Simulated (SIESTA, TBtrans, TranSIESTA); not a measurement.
# Ni(111) with the stacking steps - -: electron transport

A study of how the conductance of Ni(111) with the stacking steps - - changes with the level of theory. The current runs along the third cell vector; the first and last atoms are layers of the leads.

Program: SIESTA 5.4.2, TranSIESTA 5.4.2 and TBtrans 5.4.2. Level of theory: PBE, numerical atomic orbitals (DZP), PseudoDojo norm-conserving files converted to PSML; other levels are named step by step, in the first sound run; inputs show where later runs differ. Results are calculated unless marked as measured.

### Step 1. Set-up

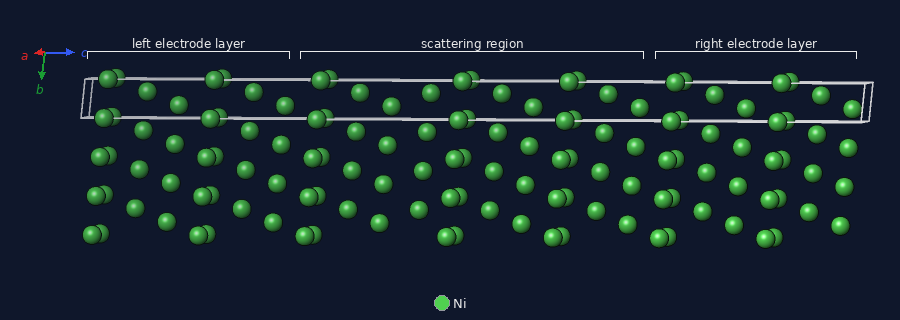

Start, viewed from the side, with the c axis across the page; nickel green. 1×4×1 cells are drawn. Some periodic images of atoms are drawn too.

The cell holds 22 atoms: 22 Ni. Its edges and angles: a = 2.489 Å, b = 2.489 Å, c = 44.710 Å, α = 90.0°, β = 90.0°, γ = 60.0°. Regions: left electrode layer, 6 atoms (6 Ni); scattering region, 10 atoms (10 Ni); right electrode layer, 6 atoms (6 Ni). The structure's axis is c.

As a file:

```cif
data_structure
_symmetry_space_group_name_H-M 'P 1'
_symmetry_Int_Tables_number 1
_cell_length_a 2.4890
_cell_length_b 2.4890
_cell_length_c 44.7100
_cell_angle_alpha 90.000
_cell_angle_beta 90.000
_cell_angle_gamma 60.000
_cell_volume 239.88
loop_
_atom_site_label
_atom_site_type_symbol
_atom_site_fract_x
_atom_site_fract_y
_atom_site_fract_z
_atom_site_occupancy
Ni1 Ni 0.00000 0.00000 0.02273 1
Ni2 Ni 0.33333 0.33333 0.06818 1
Ni3 Ni 0.66667 0.66667 0.11364 1
Ni4 Ni 0.00000 0.00000 0.15909 1
Ni5 Ni 0.33333 0.33333 0.20455 1
Ni6 Ni 0.66667 0.66667 0.25000 1
Ni7 Ni 0.00000 0.00000 0.29545 1
Ni8 Ni 0.33333 0.33333 0.34091 1
Ni9 Ni 0.66667 0.66667 0.38636 1
Ni10 Ni 0.33333 0.33333 0.43182 1
Ni11 Ni 0.00000 0.00000 0.47727 1
Ni12 Ni 0.33333 0.33333 0.52273 1
Ni13 Ni 0.66667 0.66667 0.56818 1
Ni14 Ni 0.00000 0.00000 0.61364 1
Ni15 Ni 0.33333 0.33333 0.65909 1
Ni16 Ni 0.66667 0.66667 0.70455 1
Ni17 Ni 0.00000 0.00000 0.75000 1
Ni18 Ni 0.33333 0.33333 0.79545 1
Ni19 Ni 0.66667 0.66667 0.84091 1
Ni20 Ni 0.00000 0.00000 0.88636 1
Ni21 Ni 0.33333 0.33333 0.93182 1
Ni22 Ni 0.66667 0.66667 0.97727 1
```

### Step 2. One principal layer of the lead

First the electrode alone: a periodic run of one principal layer, saved for the self-energies. Its Fermi level is the reference for all that follows.

Input file ELEC.fdf:

```
SystemLabel ELEC
NumberOfAtoms 6
NumberOfSpecies 1
%block ChemicalSpeciesLabel
  1 28 Ni
%endblock ChemicalSpeciesLabel
LatticeConstant 1.0 Ang
%block LatticeVectors
  2.489016 0.000000 0.000000
  1.244508 2.155551 0.000000
  0.000000 0.000000 12.193638
%endblock LatticeVectors
AtomicCoordinatesFormat Ang
%block AtomicCoordinatesAndAtomicSpecies
  0.000000 0.000000 1.016136 1
  1.244508 0.718517 3.048409 1
  2.489016 1.437034 5.080682 1
  0.000000 0.000000 7.112955 1
  1.244508 0.718517 9.145228 1
  2.489016 1.437034 11.177501 1
%endblock AtomicCoordinatesAndAtomicSpecies
%block DM.InitSpin
  1 0.70
  2 0.70
  3 0.70
  4 0.70
  5 0.70
  6 0.70
%endblock DM.InitSpin
XC.Functional GGA
XC.Authors PBE
PAO.BasisSize DZP
PAO.EnergyShift 0.01 Ry
PAO.SplitNorm 0.15
Mesh.Cutoff 300 Ry
ElectronicTemperature 300 K
Spin polarized
MaxSCFIterations 200
SCF.MustConverge true
SCF.DM.Tolerance 0.0001
SCF.H.Tolerance 0.001 eV
SCF.Mixer.Method Pulay
SCF.Mixer.Weight 0.05
SCF.Mixer.History 10
WriteMullikenPop 1
%block kgrid.MonkhorstPack
  10 0 0 0.0
  0 10 0 0.0
  0 0 8 0.0
%endblock kgrid.MonkhorstPack
Diag.ParallelOverK true
TS.HS.Save true
TS.DE.Save true
```

Run with:

```sh
$ OMP_NUM_THREADS=1 mpirun -n 8 siesta ELEC.fdf > dzp.lead.out
```

Output:

```text
[set-up: chosen lines alone; mixer, timer, moment and ruler lines and repeats of a warning are left out throughout]
                           *  WELCOME TO SIESTA  *
reinit: Reading from file ELEC.fdf
reinit: System Label: ELEC
Semicore shell(s) with  8 electrons included in the valence for Ni
%block PAO.Basis                 # Define Basis set
# WARNING: This information might be incomplete!
Ni                    5                    # Species label, number of l-shells
 n=3   0   1                         # n, l, Nzeta
   2.208
   1.000
 n=4   0   2                         # n, l, Nzeta
   6.167      4.453
   1.000      1.000
 n=3   1   1                         # n, l, Nzeta
   2.442
   1.000
 n=4   1   1                         # n, l, Nzeta
   6.167
   1.000
 n=3   2   2                         # n, l, Nzeta
   3.774      2.322
   1.000      1.000
%endblock PAO.Basis
siesta: System type = bulk
initatomlists: Number of atoms, orbitals, and projectors:      6   114   108
redata: Spin configuration                          = collinear
redata: Mesh Cutoff                                 =   300.0000 Ry
redata: Max. number of SCF Iter                     =      200
Total number of electrons:   108.000000
siesta: k-grid: Number of k-points = 449
Attempting to read DM from file... Failed...
InitMesh: MESH = 24 x 24 x 128 = 73728
InitMesh: Mesh cutoff (required, used) =   300.000   304.548 Ry
[...]
iscf     Eharris(eV)        E_KS(eV)     FreeEng(eV)     dDmax    Ef(eV) dHmax(eV)
   scf:    1   -27324.730783   -27365.051158   -27365.072495  0.735784 -0.935571 13.517261
   scf:    2   -27377.979139   -27371.724708   -27371.746431  0.105620 -1.374324 11.348470
   scf:    3   -27391.198028   -27387.161372   -27387.187017  0.440985 -3.643233  0.229629
   scf:    4   -27387.175530   -27387.174292   -27387.199496  0.014086 -3.572361  0.379169
   scf:    5   -27387.222342   -27387.198037   -27387.222267  0.027364 -3.573180  0.052376
   scf:    6   -27387.198123   -27387.198149   -27387.222235  0.003064 -3.564340  0.082584
   scf:    7   -27387.202215   -27387.200147   -27387.223770  0.004161 -3.568168  0.040435
   scf:    8   -27387.200877   -27387.200511   -27387.223995  0.001436 -3.569666  0.023351
   scf:    9   -27387.200673   -27387.200594   -27387.224044  0.000418 -3.569527  0.033887
   scf:   10   -27387.201306   -27387.200936   -27387.224192  0.002377 -3.568435  0.006625
mix: Pulay -- inversion failed, > SVD [rank/size] 8 / 9
   scf:   11   -27387.200942   -27387.200940   -27387.224194  0.000118 -3.567691  0.003238
   scf:   12   -27387.200986   -27387.200963   -27387.224196  0.000313 -3.565104  0.001430
   scf:   13   -27387.200962   -27387.200962   -27387.224196  0.000008 -3.565230  0.001042
   scf:   14   -27387.200965   -27387.200964   -27387.224196  0.000033 -3.565244  0.000300
SCF Convergence by DM+H criterion
max |DM_out - DM_in|         :     0.0000334387
max |H_out - H_in|      (eV) :     0.0002997048
SCF cycle converged after 14 iterations
[...]
siesta: E_KS(eV) =           -27387.2010
[...]
Max    0.001559    constrained
[...]
siesta: Final energy (eV):
siesta:  Band Struct. =   -4056.748630
siesta:       Kinetic =   12938.394474
siesta:       Hartree =    7640.354114
siesta:         Edftu =       0.000000
siesta:       Eso     =       0.000000
siesta:    Ext. field =       0.000000
siesta:         Exch. =   -3319.938995
siesta:         Corr. =    -180.632833
siesta:     Bulk bias =       0.000000
siesta:   Exch.-corr. =   -3500.571829
siesta:  Ion-electron =  -28648.585752
siesta:       Ion-ion =  -15816.791971
siesta:       Ekinion =       0.000000
siesta: D3 dispersion =       0.000000
siesta:         Total =  -27387.200964
siesta:         Fermi =      -3.565244
[...]
WARNING: BASIS_ENTHALPY and BASIS_HARRIS_ENTHALPY files are deprecated. They will be removed in future releases.
[...]
Mulliken Atomic Populations:
Atom #   charge [q] valence [e]      Sz [e]  Species
     1     0.000006   17.999994    0.695874  Ni
     2    -0.000012   18.000012    0.695841  Ni
     3     0.000006   17.999994    0.695874  Ni
     4     0.000006   17.999994    0.695874  Ni
     5    -0.000012   18.000012    0.695840  Ni
     6     0.000006   17.999994    0.695874  Ni
-------------------------------------------
 Total     0.000000                4.175178
[...]
Job completed
Job completed
```

It took 36 s on 8 MPI ranks of Arm Neoverse N1, shared host; peak memory 1.3 GiB.

This step gave:

* free energy: -27387.2242 eV
* Fermi energy: -3.565 eV
* orbitals: 114
* largest coupling past the next principal layer: 0 eV

SIESTA lists orbital radii in bohr. The longest on the lead's atoms, 6.17 bohr, is 3.26 Å, so two such orbitals overlap up to 6.53 Å; the nearest atoms of layers two apart are 14.30 Å apart. The projectors of the pseudopotentials let the Hamiltonian reach a little farther than the overlap.

The open system couples each principal layer to its neighbours alone. The stored Hamiltonian has no element past the next layer.

[end of part 1 of 5]

[Logs are printed without paths, hosts, clocks, repeated set-up lines and the standing remarks that a program may print on its own settings, such as how far it seeks lower states.]

[Hosts, paths, dates, database ids (printed as entryN), source tags and the programs' standing remarks are cut or masked in the printed files.]

[The hand estimate by Mott's formula is printed only where it lies within 25 % of the full integral.]
